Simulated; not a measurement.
Molecular dynamics, with input and output: Ge2H5F (part 4 of 5)

Continued. System: Ge2H5F. Method: RHF/def2-SVP. It belongs to a series of runs on one base structure; here: dynamics from the start.

Geometry of the input (Å):
```
Ge -0.0280  0.0213  -0.0620
F  -0.0113  -0.3945  1.6256
Ge 2.3071  0.0038  -0.8125
H  2.9048  -1.3929  -0.6157
H  2.3605  0.3707  -2.3022
H  3.1167  1.0290  -0.0122
H  -0.6915  1.3985  -0.1447
H  -0.9018  -1.0359  -0.7423
```

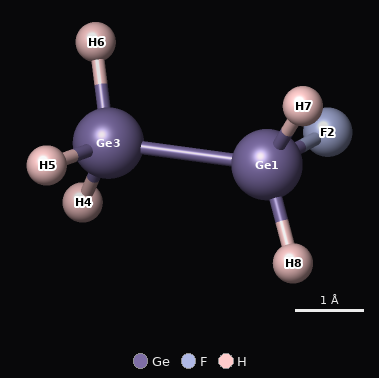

**Figure 1.** The geometry at step 92 of the log (ball-and-stick view, seen at a tilt; atoms are numbered from 1 in the order of the input).

**Trajectory as extended XYZ, continued**
```
8
Properties=species:S:1:pos:R:3:forces:R:3 step=68 time_fs=34.0 energy=-115716.49201 temperature=26.6
Ge   -0.0303    0.0229   -0.0604    0.2054  -0.3264  -0.4662
F    -0.0002   -0.3949    1.6165   -0.0610   0.0445   0.2692
Ge    2.3057    0.0022   -0.8114    0.1462   0.5531   0.0639
H     2.9234   -1.3722   -0.6220    0.0611  -0.2487   0.0099
H     2.3790    0.3983   -2.3048   -0.0155  -0.0468   0.2100
H     3.1096    1.0285    0.0359   -0.1825  -0.2176  -0.2463
H    -0.6891    1.3814   -0.2124   -0.1280   0.2320   0.1269
H    -0.8825   -1.0533   -0.7413   -0.0257   0.0099   0.0326
8
Properties=species:S:1:pos:R:3:forces:R:3 step=70 time_fs=35.0 energy=-115716.49543 temperature=31.0
Ge   -0.0301    0.0231   -0.0604    0.1644  -0.2949  -0.4699
F    -0.0004   -0.3950    1.6161   -0.0478   0.0453   0.2886
Ge    2.3057    0.0020   -0.8113    0.1357   0.5016   0.0412
H     2.9225   -1.3764   -0.6262    0.0474  -0.1896   0.0202
H     2.3872    0.4024   -2.3018   -0.0334  -0.0518   0.1795
H     3.1000    1.0344    0.0314   -0.1354  -0.2079  -0.1962
H    -0.6931    1.3838   -0.2078   -0.0990   0.1678   0.1175
H    -0.8791   -1.0598   -0.7352   -0.0319   0.0295   0.0192
8
Properties=species:S:1:pos:R:3:forces:R:3 step=72 time_fs=36.0 energy=-115716.49881 temperature=35.3
Ge   -0.0300    0.0232   -0.0605    0.1086  -0.2350  -0.4659
F    -0.0006   -0.3951    1.6158   -0.0337   0.0462   0.3029
Ge    2.3056    0.0019   -0.8113    0.1123   0.3794   0.0222
H     2.9220   -1.3823   -0.6303    0.0188  -0.0993   0.0268
H     2.3950    0.4060   -2.2971   -0.0495  -0.0503   0.1185
H     3.0891    1.0383    0.0250   -0.0625  -0.1638  -0.1166
H    -0.6981    1.3878   -0.2020   -0.0547   0.0743   0.1078
H    -0.8760   -1.0661   -0.7289   -0.0393   0.0485   0.0043
8
Properties=species:S:1:pos:R:3:forces:R:3 step=73 time_fs=36.5 energy=-115716.49971 temperature=36.5
Ge   -0.0299    0.0233   -0.0605    0.0777  -0.1992  -0.4605
F    -0.0007   -0.3951    1.6158   -0.0265   0.0466   0.3080
Ge    2.3056    0.0018   -0.8113    0.0959   0.2992   0.0137
H     2.9219   -1.3857   -0.6322    0.0013  -0.0475   0.0292
H     2.3988    0.4077   -2.2943   -0.0567  -0.0474   0.0791
H     3.0834    1.0397    0.0214   -0.0189  -0.1312  -0.0683
H    -0.7008    1.3901   -0.1988   -0.0295   0.0222   0.1024
H    -0.8745   -1.0691   -0.7257   -0.0433   0.0573  -0.0036
8
Properties=species:S:1:pos:R:3:forces:R:3 step=75 time_fs=37.5 energy=-115716.49888 temperature=35.4
Ge   -0.0297    0.0234   -0.0607    0.0155  -0.1264  -0.4418
F    -0.0009   -0.3951    1.6157   -0.0116   0.0472   0.3141
Ge    2.3056    0.0018   -0.8112    0.0549   0.1205  -0.0022
H     2.9216   -1.3927   -0.6359   -0.0349   0.0580   0.0335
H     2.4059    0.4106   -2.2882   -0.0693  -0.0389  -0.0101
H     3.0719    1.0415    0.0137    0.0755  -0.0525   0.0374
H    -0.7063    1.3947   -0.1915    0.0216  -0.0808   0.0895
H    -0.8720   -1.0746   -0.7194   -0.0518   0.0729  -0.0203
8
Properties=species:S:1:pos:R:3:forces:R:3 step=77 time_fs=38.5 energy=-115716.49463 temperature=29.9
Ge   -0.0295    0.0235   -0.0609   -0.0405  -0.0646  -0.4122
F    -0.0011   -0.3952    1.6159    0.0036   0.0472   0.3144
Ge    2.3056    0.0017   -0.8112    0.0084  -0.0527  -0.0173
H     2.9210   -1.3991   -0.6392   -0.0661   0.1515   0.0383
H     2.4123    0.4132   -2.2821   -0.0796  -0.0288  -0.1006
H     3.0612    1.0429    0.0064    0.1680   0.0299   0.1422
H    -0.7116    1.3986   -0.1834    0.0665  -0.1677   0.0730
H    -0.8700   -1.0794   -0.7132   -0.0602   0.0851  -0.0378
8
Properties=species:S:1:pos:R:3:forces:R:3 step=78 time_fs=39.0 energy=-115716.49172 temperature=26.2
Ge   -0.0294    0.0236   -0.0610   -0.0643  -0.0416  -0.3933
F    -0.0012   -0.3951    1.6160    0.0113   0.0470   0.3124
Ge    2.3056    0.0017   -0.8112   -0.0143  -0.1259  -0.0244
H     2.9204   -1.4019   -0.6408   -0.0778   0.1892   0.0413
H     2.4152    0.4143   -2.2794   -0.0840  -0.0242  -0.1415
H     3.0564    1.0436    0.0032    0.2087   0.0665   0.1888
H    -0.7141    1.4000   -0.1791    0.0845  -0.2007   0.0633
H    -0.8692   -1.0816   -0.7103   -0.0641   0.0897  -0.0467
8
Properties=species:S:1:pos:R:3:forces:R:3 step=80 time_fs=40.0 energy=-115716.48604 temperature=18.9
Ge   -0.0293    0.0237   -0.0613   -0.1003  -0.0169  -0.3479
F    -0.0014   -0.3951    1.6164    0.0268   0.0459   0.3042
Ge    2.3056    0.0016   -0.8111   -0.0521  -0.2253  -0.0372
H     2.9188   -1.4059   -0.6435   -0.0902   0.2395   0.0488
H     2.4205    0.4165   -2.2752   -0.0917  -0.0176  -0.2049
H     3.0483    1.0456   -0.0017    0.2701   0.1183   0.2600
H    -0.7184    1.4013   -0.1701    0.1083  -0.2399   0.0412
H    -0.8681   -1.0851   -0.7048   -0.0709   0.0960  -0.0643
8
Properties=species:S:1:pos:R:3:forces:R:3 step=82 time_fs=41.0 energy=-115716.48262 temperature=14.5
Ge   -0.0291    0.0237   -0.0616   -0.1194  -0.0242  -0.2936
F    -0.0016   -0.3951    1.6169    0.0420   0.0438   0.2903
Ge    2.3056    0.0015   -0.8111   -0.0729  -0.2434  -0.0473
H     2.9163   -1.4077   -0.6458   -0.0862   0.2514   0.0584
H     2.4249    0.4185   -2.2728   -0.0984  -0.0168  -0.2343
H     3.0428    1.0487   -0.0042    0.2965   0.1295   0.2916
H    -0.7216    1.4003   -0.1606    0.1138  -0.2391   0.0160
H    -0.8676   -1.0878   -0.6999   -0.0754   0.0987  -0.0810
8
Properties=species:S:1:pos:R:3:forces:R:3 step=84 time_fs=42.0 energy=-115716.48252 temperature=14.3
Ge   -0.0290    0.0238   -0.0620   -0.1215  -0.0637  -0.2325
F    -0.0018   -0.3950    1.6176    0.0568   0.0407   0.2709
Ge    2.3056    0.0014   -0.8111   -0.0731  -0.1718  -0.0551
H     2.9130   -1.4071   -0.6476   -0.0654   0.2236   0.0697
H     2.4283    0.4203   -2.2726   -0.1044  -0.0228  -0.2243
H     3.0401    1.0530   -0.0040    0.2840   0.0942   0.2785
H    -0.7238    1.3971   -0.1510    0.1007  -0.1986  -0.0112
H    -0.8679   -1.0895   -0.6958   -0.0770   0.0984  -0.0960
8
Properties=species:S:1:pos:R:3:forces:R:3 step=85 time_fs=42.5 energy=-115716.48345 temperature=15.5
Ge   -0.0289    0.0239   -0.0622   -0.1168  -0.0944  -0.2003
F    -0.0019   -0.3950    1.6180    0.0638   0.0387   0.2592
Ge    2.3055    0.0013   -0.8111   -0.0660  -0.1049  -0.0584
H     2.9111   -1.4059   -0.6482   -0.0494   0.1958   0.0758
H     2.4297    0.4212   -2.2734   -0.1072  -0.0283  -0.2050
H     3.0397    1.0556   -0.0028    0.2643   0.0607   0.2563
H    -0.7245    1.3948   -0.1462    0.0878  -0.1649  -0.0250
H    -0.8683   -1.0900   -0.6940   -0.0766   0.0974  -0.1026
8
Properties=species:S:1:pos:R:3:forces:R:3 step=87 time_fs=43.5 energy=-115716.48589 temperature=18.7
Ge   -0.0288    0.0239   -0.0626   -0.0987  -0.1727  -0.1340
F    -0.0020   -0.3949    1.6188    0.0771   0.0342   0.2319
Ge    2.3055    0.0012   -0.8111   -0.0411   0.0765  -0.0649
H     2.9069   -1.4024   -0.6489   -0.0088   0.1176   0.0879
H     2.4316    0.4226   -2.2763   -0.1120  -0.0433  -0.1428
H     3.0409    1.0609    0.0012    0.2043  -0.0298   0.1874
H    -0.7254    1.3890   -0.1368    0.0521  -0.0769  -0.0521
H    -0.8696   -1.0904   -0.6913   -0.0730   0.0944  -0.1134
8
Properties=species:S:1:pos:R:3:forces:R:3 step=89 time_fs=44.5 energy=-115716.48717 temperature=20.3
Ge   -0.0287    0.0240   -0.0630   -0.0741  -0.2632  -0.0675
F    -0.0021   -0.3948    1.6198    0.0887   0.0291   0.1997
Ge    2.3055    0.0010   -0.8111   -0.0089   0.2927  -0.0719
H     2.9027   -1.3977   -0.6487    0.0382   0.0201   0.0989
H     2.4324    0.4237   -2.2805   -0.1152  -0.0611  -0.0600
H     3.0441    1.0660    0.0070    0.1284  -0.1350   0.0988
H    -0.7257    1.3825   -0.1280    0.0089   0.0269  -0.0773
H    -0.8717   -1.0898   -0.6897   -0.0661   0.0906  -0.1207
8
Properties=species:S:1:pos:R:3:forces:R:3 step=90 time_fs=45.0 energy=-115716.48696 temperature=20.1
Ge   -0.0286    0.0240   -0.0632   -0.0619  -0.3083  -0.0349
F    -0.0022   -0.3947    1.6204    0.0938   0.0265   0.1818
Ge    2.3054    0.0010   -0.8111    0.0076   0.4015  -0.0754
H     2.9008   -1.3952   -0.6483    0.0617  -0.0308   0.1034
H     2.4325    0.4240   -2.2829   -0.1159  -0.0701  -0.0158
H     3.0461    1.0681    0.0104    0.0890  -0.1867   0.0524
H    -0.7258    1.3792   -0.1238   -0.0128   0.0793  -0.0887
H    -0.8730   -1.0892   -0.6893   -0.0615   0.0887  -0.1228
8
Properties=species:S:1:pos:R:3:forces:R:3 step=92 time_fs=46.0 energy=-115716.48512 temperature=17.7
Ge   -0.0285    0.0240   -0.0637   -0.0426  -0.3877   0.0280
F    -0.0022   -0.3946    1.6215    0.1022   0.0214   0.1427
Ge    2.3054    0.0009   -0.8111    0.0379   0.5958  -0.0810
H     2.8973   -1.3906   -0.6467    0.1033  -0.1252   0.1090
H     2.4317    0.4241   -2.2876   -0.1150  -0.0860   0.0687
H     3.0508    1.0709    0.0173    0.0155  -0.2769  -0.0352
H    -0.7262    1.3735   -0.1162   -0.0509   0.1734  -0.1083
H    -0.8759   -1.0873   -0.6894   -0.0504   0.0851  -0.1239
8
Properties=species:S:1:pos:R:3:forces:R:3 step=94 time_fs=47.0 energy=-115716.48298 temperature=14.9
Ge   -0.0285    0.0239   -0.0641   -0.0367  -0.4390   0.0866
F    -0.0022   -0.3944    1.6227    0.1079   0.0170   0.0996
Ge    2.3054    0.0009   -0.8111    0.0623   0.7303  -0.0819
H     2.8948   -1.3872   -0.6441    0.1308  -0.1944   0.1085
H     2.4298    0.4233   -2.2918   -0.1103  -0.0967   0.1367
H     3.0557    1.0711    0.0238   -0.0421  -0.3373  -0.1054
H    -0.7271    1.3694   -0.1095   -0.0742   0.2383  -0.1233
H    -0.8794   -1.0846   -0.6907   -0.0377   0.0818  -0.1209
8
Properties=species:S:1:pos:R:3:forces:R:3 step=95 time_fs=47.5 energy=-115716.48252 temperature=14.3
Ge   -0.0284    0.0239   -0.0643   -0.0407  -0.4502   0.1141
F    -0.0021   -0.3944    1.6233    0.1096   0.0151   0.0767
Ge    2.3053    0.0009   -0.8111    0.0720   0.7668  -0.0796
H     2.8940   -1.3861   -0.6424    0.1372  -0.2149   0.1055
H     2.4284    0.4226   -2.2934   -0.1065  -0.0994   0.1610
H     3.0580    1.0700    0.0268   -0.0625  -0.3532  -0.1311
H    -0.7278    1.3681   -0.1066   -0.0781   0.2556  -0.1289
H    -0.8813   -1.0830   -0.6918   -0.0310   0.0802  -0.1178
8
Properties=species:S:1:pos:R:3:forces:R:3 step=97 time_fs=48.5 energy=-115716.48387 temperature=16.1
Ge   -0.0283    0.0237   -0.0648   -0.0635  -0.4394   0.1650
F    -0.0020   -0.3942    1.6246    0.1106   0.0122   0.0289
Ge    2.3053    0.0011   -0.8112    0.0855   0.7692  -0.0679
H     2.8934   -1.3856   -0.6382    0.1332  -0.2225   0.0933
H     2.4250    0.4205   -2.2954   -0.0958  -0.0986   0.1862
H     3.0621    1.0652    0.0317   -0.0838  -0.3534  -0.1601
H    -0.7297    1.3675   -0.1018   -0.0686   0.2556  -0.1363
H    -0.8852   -1.0791   -0.6948   -0.0176   0.0769  -0.1091
8
Properties=species:S:1:pos:R:3:forces:R:3 step=99 time_fs=49.5 energy=-115716.48827 temperature=21.7
Ge   -0.0283    0.0235   -0.0652   -0.1045  -0.3860   0.2107
F    -0.0019   -0.3940    1.6259    0.1085   0.0106  -0.0208
Ge    2.3053    0.0014   -0.8112    0.0898   0.6772  -0.0461
H     2.8940   -1.3871   -0.6332    0.1071  -0.1859   0.0731
H     2.4206    0.4175   -2.2957   -0.0813  -0.0892   0.1774
H     3.0655    1.0571    0.0352   -0.0776  -0.3110  -0.1578
H    -0.7322    1.3692   -0.0983   -0.0369   0.2114  -0.1392
H    -0.8893   -1.0745   -0.6989   -0.0051   0.0728  -0.0973
8
Properties=species:S:1:pos:R:3:forces:R:3 step=101 time_fs=50.5 energy=-115716.49407 temperature=29.2
Ge   -0.0282    0.0232   -0.0655   -0.1574  -0.2989   0.2510
F    -0.0016   -0.3939    1.6272    0.1034   0.0102  -0.0714
Ge    2.3053    0.0017   -0.8113    0.0827   0.5039  -0.0152
H     2.8957   -1.3904   -0.6274    0.0632  -0.1141   0.0460
H     2.4154    0.4136   -2.2943   -0.0637  -0.0716   0.1364
H     3.0681    1.0461    0.0371   -0.0454  -0.2299  -0.1257
H    -0.7351    1.3730   -0.0961    0.0113   0.1335  -0.1378
H    -0.8935   -1.0692   -0.7039    0.0059   0.0670  -0.0833
8
Properties=species:S:1:pos:R:3:forces:R:3 step=102 time_fs=51.0 energy=-115716.49668 temperature=32.6
Ge   -0.0282    0.0231   -0.0657   -0.1855  -0.2473   0.2691
F    -0.0015   -0.3938    1.6278    0.0997   0.0103  -0.0966
Ge    2.3053    0.0019   -0.8113    0.0742   0.3943   0.0027
H     2.8967   -1.3926   -0.6244    0.0369  -0.0698   0.0306
H     2.4126    0.4114   -2.2931   -0.0539  -0.0602   0.1056
H     3.0692    1.0397    0.0376   -0.0210  -0.1774  -0.1001
H    -0.7366    1.3754   -0.0954    0.0389   0.0870  -0.1357
H    -0.8955   -1.0664   -0.7067    0.0107   0.0632  -0.0756
8
Properties=species:S:1:pos:R:3:forces:R:3 step=104 time_fs=52.0 energy=-115716.49991 temperature=36.7
Ge   -0.0282    0.0228   -0.0660   -0.2388  -0.1383   0.3011
F    -0.0012   -0.3936    1.6290    0.0905   0.0109  -0.1460
Ge    2.3053    0.0023   -0.8113    0.0477   0.1501   0.0415
H     2.8991   -1.3971   -0.6181   -0.0188   0.0240  -0.0022
H     2.4067    0.4065   -2.2900   -0.0335  -0.0337   0.0297
H     3.0714    1.0258    0.0379    0.0394  -0.0567  -0.0356
H    -0.7391    1.3807   -0.0952    0.0948  -0.0099  -0.1289
H    -0.8996   -1.0602   -0.7128    0.0186   0.0535  -0.0595
8
Properties=species:S:1:pos:R:3:forces:R:3 step=106 time_fs=53.0 energy=-115716.49970 temperature=36.5
Ge   -0.0282    0.0224   -0.0663   -0.2809  -0.0345   0.3274
F    -0.0009   -0.3934    1.6302    0.0791   0.0118  -0.1929
Ge    2.3053    0.0028   -0.8114    0.0117  -0.0967   0.0817
H     2.9013   -1.4015   -0.6118   -0.0713   0.1099  -0.0350
H     2.4004    0.4014   -2.2866   -0.0126  -0.0049  -0.0544
H     3.0740    1.0113    0.0379    0.1055   0.0709   0.0354
H    -0.7407    1.3860   -0.0962    0.1441  -0.0971  -0.1192
H    -0.9034   -1.0534   -0.7195    0.0244   0.0406  -0.0431
8
Properties=species:S:1:pos:R:3:forces:R:3 step=107 time_fs=53.5 energy=-115716.49850 temperature=34.9
Ge   -0.0282    0.0223   -0.0664   -0.2954   0.0112   0.3383
F    -0.0007   -0.3933    1.6307    0.0728   0.0122  -0.2151
Ge    2.3053    0.0030   -0.8114   -0.0076  -0.2094   0.1015
H     2.9022   -1.4034   -0.6088   -0.0940   0.1451  -0.0504
H     2.3971    0.3987   -2.2851   -0.0025   0.0093  -0.0947
H     3.0756    1.0042    0.0380    0.1363   0.1312   0.0685
H    -0.7410    1.3883   -0.0971    0.1638  -0.1325  -0.1133
H    -0.9053   -1.0499   -0.7230    0.0266   0.0329  -0.0349
8
Properties=species:S:1:pos:R:3:forces:R:3 step=109 time_fs=54.5 energy=-115716.49520 temperature=30.7
Ge   -0.0283    0.0219   -0.0666   -0.3084   0.0839   0.3555
F    -0.0003   -0.3931    1.6317    0.0590   0.0127  -0.2562
Ge    2.3054    0.0034   -0.8114   -0.0424  -0.3923   0.1398
H     2.9032   -1.4059   -0.6031   -0.1285   0.1930  -0.0779
H     2.3907    0.3936   -2.2827    0.0166   0.0348  -0.1619
H     3.0799    0.9912    0.0388    0.1843   0.2326   0.1193
H    -0.7405    1.3919   -0.0998    0.1896  -0.1801  -0.0998
H    -0.9088   -1.0427   -0.7302    0.0298   0.0153  -0.0187
8
Properties=species:S:1:pos:R:3:forces:R:3 step=111 time_fs=55.5 energy=-115716.49268 temperature=27.4
Ge   -0.0284    0.0216   -0.0668   -0.2984   0.1268   0.3664
F     0.0001   -0.3929    1.6326    0.0442   0.0127  -0.2924
Ge    2.3054    0.0038   -0.8115   -0.0639  -0.4974   0.1750
H     2.9030   -1.4067   -0.5982   -0.1453   0.2054  -0.0991
H     2.3845    0.3888   -2.2819    0.0335   0.0539  -0.2002
H     3.0859    0.9804    0.0406    0.2031   0.2951   0.1379
H    -0.7381    1.3939   -0.1034    0.1948  -0.1918  -0.0847
H    -0.9120   -1.0353   -0.7377    0.0318  -0.0047  -0.0030
8
Properties=species:S:1:pos:R:3:forces:R:3 step=112 time_fs=56.0 energy=-115716.49224 temperature=26.9
Ge   -0.0285    0.0215   -0.0669   -0.2847   0.1362   0.3694
F     0.0004   -0.3928    1.6329    0.0366   0.0124  -0.3084
Ge    2.3054    0.0040   -0.8115   -0.0673  -0.5163   0.1910
H     2.9024   -1.4064   -0.5961   -0.1465   0.1976  -0.1069
H     2.3815    0.3866   -2.2822    0.0410   0.0604  -0.2055
H     3.0897    0.9760    0.0420    0.1989   0.3085   0.1324
H    -0.7362    1.3942   -0.1055    0.1894  -0.1836  -0.0768
H    -0.9135   -1.0316   -0.7414    0.0326  -0.0153   0.0047
8
Properties=species:S:1:pos:R:3:forces:R:3 step=114 time_fs=57.0 energy=-115716.49305 temperature=27.9
Ge   -0.0286    0.0212   -0.0670   -0.2418   0.1315   0.3705
F     0.0008   -0.3926    1.6336    0.0210   0.0113  -0.3359
Ge    2.3054    0.0042   -0.8114   -0.0584  -0.4870   0.2180
H     2.9001   -1.4043   -0.5927   -0.1347   0.1550  -0.1166
H     2.3757    0.3826   -2.2843    0.0537   0.0668  -0.1869
H     3.0985    0.9694    0.0458    0.1625   0.2996   0.0914
H    -0.7311    1.3935   -0.1102    0.1636  -0.1404  -0.0603
H    -0.9163   -1.0244   -0.7488    0.0341  -0.0368   0.0198
8
Properties=species:S:1:pos:R:3:forces:R:3 step=116 time_fs=58.0 energy=-115716.49484 temperature=30.2
Ge   -0.0288    0.0209   -0.0670   -0.1821   0.0998   0.3650
F     0.0013   -0.3924    1.6340    0.0053   0.0096  -0.3572
Ge    2.3054    0.0044   -0.8114   -0.0313  -0.3809   0.2355
H     2.8966   -1.4007   -0.5903   -0.1061   0.0821  -0.1186
H     2.3705    0.3792   -2.2881    0.0636   0.0649  -0.1328
H     3.1089    0.9656    0.0503    0.0939   0.2498   0.0171
H    -0.7245    1.3914   -0.1156    0.1209  -0.0678  -0.0438
H    -0.9187   -1.0175   -0.7560    0.0358  -0.0575   0.0346
```

Run time: the run behind this (8 atoms in its input) took 7.3 min (wall time) on one thread of Arm Neoverse V1, with a peak memory of 0.22 GiB. Command: `dft run input.yaml --threads 1 --pin off --max-ram 2048MiB --backend cpu --events-out ev --progress --plain --runs-dir out`. The host was shared with other jobs. The program was a development build.
